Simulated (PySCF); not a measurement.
# As₂H₆: triplet, from a ethane-like start, part 2 of 2

PySCF 2.14.0; PBE0, basis As def2-TZVP, H def2-TZVP, no relativity, density fitting. Earlier steps stand in the parts before.

## Step 6: Downhill along the imaginary mode

The start is the last point, displaced along its most imaginary mode.

The program finds C2 symmetry in the start, which this walk keeps. The walk stops when the largest gradient is under 0.0003 Eh/bohr and the energy has settled too.

The input, scf.py:

```python
from pyscf import gto, scf, dft
mol = gto.M(atom='''
As    -0.216053     0.003128     1.258889
As     0.216053     0.003123    -1.258889
H      1.234640    -0.128785     1.652699
H     -0.581533     1.075096     2.436567
H     -0.876444    -1.178637     2.046317
H      0.581524     1.075086    -2.436573
H     -1.234639    -0.128805    -1.652698
H      0.876453    -1.178642    -2.046311''',
    basis={'As': 'def2-TZVP', 'H': 'def2-TZVP'},
    charge=0, spin=2)
mf = dft.UKS(mol, xc='PBE0')
mf.grids.atom_grid = (50, 194)
aux = {'As': 'def2-universal-JKFIT', 'H': 'def2-universal-JKFIT'}
mf = mf.density_fit(auxbasis=aux)
mf.conv_tol = 1e-08
mf.diis_space = 10
mf.max_cycle = 60
mf.verbose = 4
mf.kernel()
```

The optimiser's trace:

```csv
step,energy (Eh),change (kJ/mol),largest symmetric gradient (Eh/bohr)
0,-4474.621298,0.00,0.00416
1,-4474.621607,-0.81,0.00255
2,-4474.621659,-0.95,0.00045
3,-4474.621668,-0.97,0.00016
4,-4474.621685,-1.02,0.00051
5,-4474.621695,-1.04,0.00062
6,-4474.621718,-1.10,0.00088
7,-4474.621739,-1.16,0.00076
8,-4474.621763,-1.22,0.00038
9,-4474.621765,-1.23,0.00018
```

The walk needed 37 s of wall time on 4 threads of AMD EPYC 9R45 (Zen 5), shared host.

Geometry (Å) and forces (eV/Å) at some steps:

```
step 0
As  -0.216   0.003   1.259  -0.050  -0.023   0.214
As   0.216   0.003  -1.259   0.050  -0.023  -0.214
H    1.235  -0.129   1.653  -0.057  -0.022  -0.011
H   -0.582   1.075   2.437   0.020  -0.161  -0.121
H   -0.876  -1.179   2.046   0.106   0.206  -0.105
H    0.582   1.075  -2.437  -0.020  -0.161   0.121
H   -1.235  -0.129  -1.653   0.057  -0.022   0.011
H    0.876  -1.179  -2.046  -0.106   0.206   0.105
step 1
As  -0.211   0.010   1.259  -0.042   0.002   0.131
As   0.211   0.010  -1.259   0.042   0.002  -0.131
H    1.235  -0.144   1.654  -0.020   0.001  -0.003
H   -0.581   1.061   2.439   0.027  -0.051  -0.059
H   -0.878  -1.157   2.041   0.037   0.048  -0.054
H    0.581   1.061  -2.439  -0.027  -0.051   0.059
H   -1.235  -0.144  -1.654   0.020   0.001   0.003
H    0.878  -1.157  -2.041  -0.037   0.048   0.054
step 5
As  -0.209   0.028   1.264   0.002  -0.026  -0.032
As   0.209   0.028  -1.264  -0.002  -0.026   0.032
H    1.236  -0.152   1.654  -0.005  -0.005   0.003
H   -0.551   1.042   2.474  -0.004   0.015   0.022
H   -0.905  -1.148   1.992   0.015   0.016  -0.013
H    0.551   1.042  -2.474   0.004   0.015  -0.022
H   -1.236  -0.152  -1.654   0.005  -0.005  -0.003
H    0.905  -1.148  -1.992  -0.015   0.016   0.013
step 9
As  -0.199   0.076   1.265   0.006  -0.001   0.008
As   0.199   0.076  -1.265  -0.006  -0.001  -0.008
H    1.236  -0.189   1.651  -0.010   0.000  -0.004
H   -0.498   1.005   2.576  -0.001  -0.004  -0.004
H   -0.950  -1.121   1.868   0.002   0.005   0.000
H    0.498   1.005  -2.576   0.001  -0.004   0.004
H   -1.236  -0.189  -1.651   0.010   0.000   0.004
H    0.950  -1.121  -1.868  -0.002   0.005   0.000
```

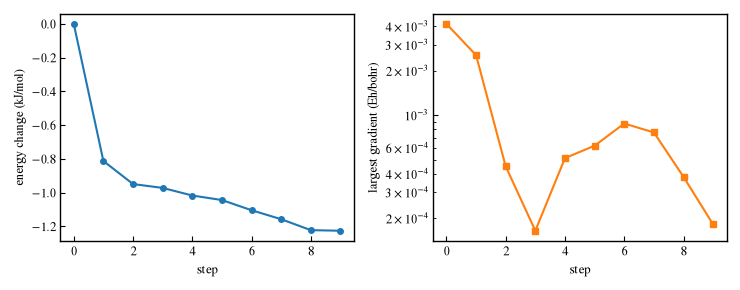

Energy and largest gradient along the walk.

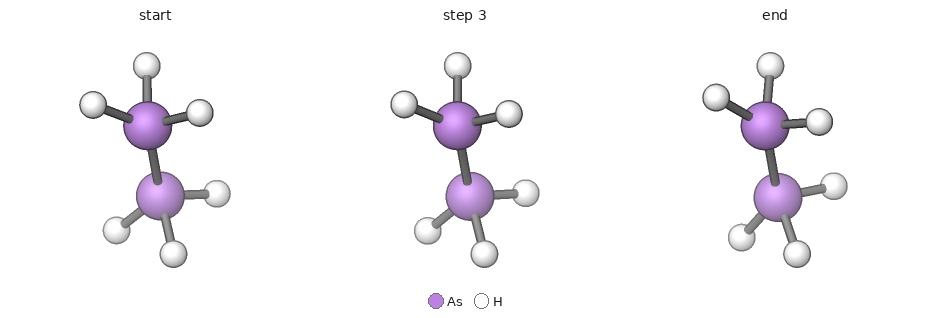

Start and end of the relaxation, with a step between.

End point (C2, 9 steps, 1.2 kJ/mol gained): As–As 2.561 Å, As–H 1.510 Å (×2), As–H 1.536 Å (×2), As–H 1.635 Å (×2); As–As–H 96.0° (×2), As–As–H 117.6° (×2), As–As–H 145.2° (×2), H–As–H 92.2° (×2), H–As–H 93.9° (×2), H–As–H 103.2° (×2).

## Step 7: Hessian and properties

The same treatment as at the point before.

Edit scf.py of step 6 so:

```diff
@@ -3,8 +3,8 @@
-As    -0.216053     0.003128     1.258889
-As     0.216053     0.003123    -1.258889
-H      1.234640    -0.128785     1.652699
-H     -0.581533     1.075096     2.436567
-H     -0.876444    -1.178637     2.046317
-H      0.581524     1.075086    -2.436573
-H     -1.234639    -0.128805    -1.652698
-H      0.876453    -1.178642    -2.046311''',
+As    -0.199498     0.007491     1.265000
+As     0.199498     0.007486    -1.265000
+H      1.234885    -0.260155     1.649765
+H     -0.497848     0.935973     2.576595
+H     -0.950681    -1.188250     1.868490
+H      0.497840     0.935963    -2.576601
+H     -1.234883    -0.260175    -1.649763
+H      0.950691    -1.188253    -1.868483''',
@@ -14 +14 @@
-mf.grids.atom_grid = (50, 194)
+mf.grids.atom_grid = (75, 302)
@@ -17 +17 @@
-mf.conv_tol = 1e-08
+mf.conv_tol = 1e-10
```

Log of the central SCF (cycles and frontier levels):

```text
init E= -4474.62172592512
[... the frontier-level lines of each cycle are left out ...]
cycle= 1 E= -4474.62172592511  delta_E= 9.09e-13  |g|= 4.56e-06  |ddm|= 1.11e-05
Extra cycle  E= -4474.62172592512  delta_E= -2.73e-12  |g|= 5.65e-06  |ddm|= 1.13e-05
converged SCF energy = -4474.62172592512  <S^2> = 2.0110826  2S+1 = 3.0073793
```

The whole step took 3.1 min.

Geometry: C2; As–As 2.561 Å, As–H 1.509 Å (×2), As–H 1.536 Å (×2), As–H 1.634 Å (×2); As–As–H 96.0° (×2), As–As–H 117.7° (×2), As–As–H 145.2° (×2), H–As–H 92.2° (×2), H–As–H 94.0° (×2), H–As–H 103.1° (×2).

Modes, for the most abundant isotopes:

```
symmetry  ω (cm⁻¹)  IR (km/mol)  μ (u)
       a       112          5.6   1.03
       a       195          0.3   6.16
       a       251          0.0   1.13
       b       252         18.5   1.02
       a       477          0.4   1.12
       b       488         83.8   1.12
       a       688         11.3   1.02
       b       697          8.3   1.01
       b       858          217   1.03
       b       897          712   1.02
       a       916         31.9   1.01
       a       964         26.9   1.02
       a      1340          387   1.02
       b      1392         1341   1.01
       b      2030          371   1.02
       a      2041          108   1.02
       a      2250          2.3   1.02
       b      2257         86.5   1.02
```

μ is the mass of the mode for normalised Cartesian displacements, not the reduced mass of the usual diatomic formula.

No imaginary mode, so this is a minimum.

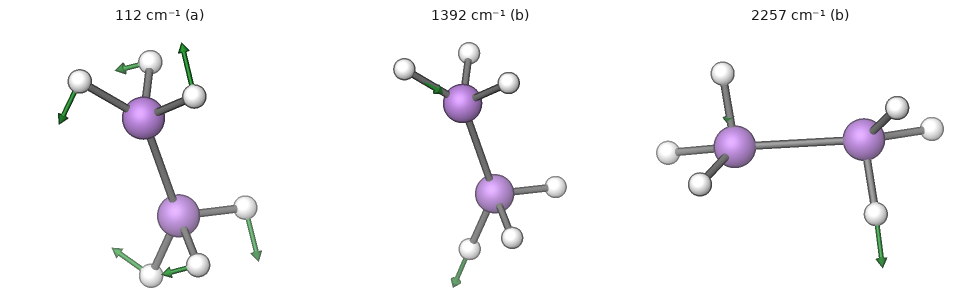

Displacements of 3 of the modes, as arrows (one member where a mode is degenerate).

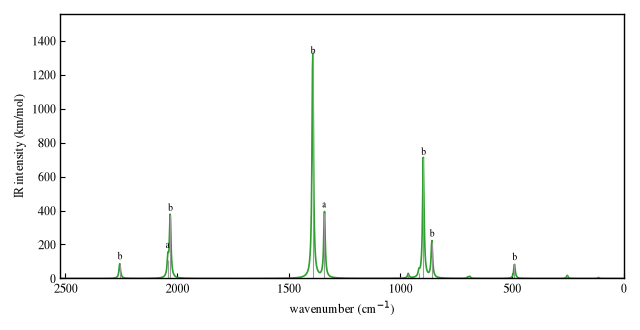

The harmonic infrared spectrum (widths in cm⁻¹). Lines are broadened to a width of 8 cm⁻¹ (Lorentzian).

Constants and moments:

```yaml
Dipole_moment: 0.81 D
Highest_occupied_level: -3.19 eV
Lowest_empty_level: -3.23 eV
Rotational_constants: 1.684, 0.06096, 0.06085 cm⁻¹
Zero-point_energy: 108.3 kJ/mol
Principal_polarisabilities: 56.4, 61.4, 148.2 bohr³
Atomisation_energy_without_zero-point_energy: 1410 kJ/mol
Principal_traceless_quadrupole_moments_about_the_centre_of_mass: -3.46, -0.90, 4.36 D Å
Entropy_at_298.15_K_and_1_bar_electronic_part_spin_only: 328.1 J/(mol K)
Heat_capacity_Cp_at_298.15_K: 91.0 J/(mol K)
Enthalpy_at_298.15_K_above_0_K: 18.28 kJ/mol
Rotational_symmetry_number: 2
Spin_squared_⟨S²⟩: 2.011
```

Populations by atom (charges in e):

```
atom  Mulliken  Löwdin  polar tensor  spin (Mulliken)  Mayer order to As1
 As1     -0.13    0.09          0.84             0.57                   –
 As2     -0.13    0.09          0.84             0.57                0.88
  H3      0.08   -0.01         -0.12            -0.01                0.93
  H4     -0.02   -0.05         -0.42             0.33                0.71
  H5      0.06   -0.03         -0.30             0.11                0.85
  H6     -0.02   -0.05         -0.42             0.33                0.06
  H7      0.08   -0.01         -0.12            -0.01                0.01
  H8      0.06   -0.03         -0.30             0.11                0.04
```

Mulliken populations on As1: s 7.67, p 15.18, d 10.26, f 0.01.

## Step 8: The points found, side by side

| spin | group | bonds | imaginary modes (cm⁻¹) | ΔE (kJ/mol) | with zero-point energy |
| --- | --- | --- | --- | --- | --- |
| triplet | C2 | As–As 2.561 Å, As–H 1.509 Å (×2), As–H 1.536 Å (×2), As–H 1.634 Å (×2) | none | 0.0 | 0.0 |
| triplet | C2h | As–As 2.555 Å, As–H 1.503 Å (×2), As–H 1.581 Å (×4) | 122i | 0.9 | – |

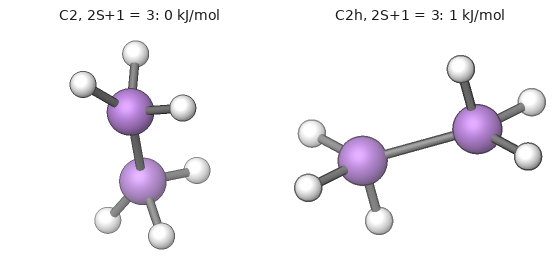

The points, lowest first (arsenic purple, hydrogen white).

## Step 9: Outcome

The summary covers parts 1 to 2.

| quantity | value |
| --- | --- |
| minimum | triplet, C2 |
| geometry | As–As 2.561 Å, As–H 1.509 Å (×2), As–H 1.536 Å (×2), As–H 1.634 Å (×2); As–As–H 96.0° (×2), As–As–H 117.7° (×2), As–As–H 145.2° (×2), H–As–H 92.2° (×2), H–As–H 94.0° (×2), H–As–H 103.1° (×2) |
| wavenumbers (cm⁻¹) | 112 (a), 195 (a), 251 (a), 252 (b), 477 (a), 488 (b), 688 (a), 697 (b), 858 (b), 897 (b), 916 (a), 964 (a), 1340 (a), 1392 (b), 2030 (b), 2041 (a), 2250 (a), 2257 (b) |
| dipole moment | 0.81 D |
| highest occupied, lowest empty level (either spin) | -3.19, -3.23 eV |
| polar-tensor charge of As1 | +0.84 e |
| zero-point energy | 108.3 kJ/mol |
| entropy at 298.15 K | 328.1 J/(mol K) |
| atomisation energy (no zero-point energy) | 1410 kJ/mol |
| ⟨S²⟩ | 2.011 |

**Reading.** The ethane-like start (D3d) ends in a minimum of C2 symmetry, after a stop at a saddle point 0.9 kJ/mol higher, from which it was pushed off along an imaginary mode. An empty level of one spin lies below a filled level of the other, which hints that a lower spin is more stable. The strongest infrared band lies at 1392 cm⁻¹ (b). The first SCF alone would have been 8 kJ/mol too high. Only this shape and spin were tried, so other structures or states may lie lower.

The search up to here took 7.1 min.
